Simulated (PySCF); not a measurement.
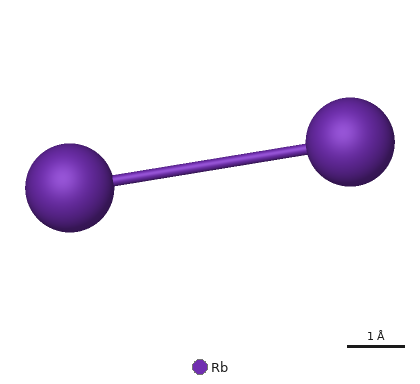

A diatomic species, drawn at its r2SCAN/3-21G (UKS) bond length. State: charge +1, doublet. Singly occupied orbitals: σ↑. Program: PySCF 2.14.0; non-relativistic.

Give the equilibrium distance, the harmonic wavenumber and the dissociation energy to ground-configuration atoms with BLYP/3-21G (UKS); CCSD(T)/3-21G (UHF); PBE/3-21G (UKS); SCS-MP2/3-21G (UHF); r2SCAN/3-21G (UKS).

The species is Rb2(+).

```csv
level,r_e (Å),ω_e (cm⁻¹),D_e (eV)
BLYP/3-21G (UKS),5.107,35,0.71
CCSD(T)/3-21G (UHF),5.235,42,0.67
PBE/3-21G (UKS),5.086,37,0.76
SCS-MP2/3-21G (UHF),5.238,42,0.67
r2SCAN/3-21G (UKS),5.062,41,0.70
```
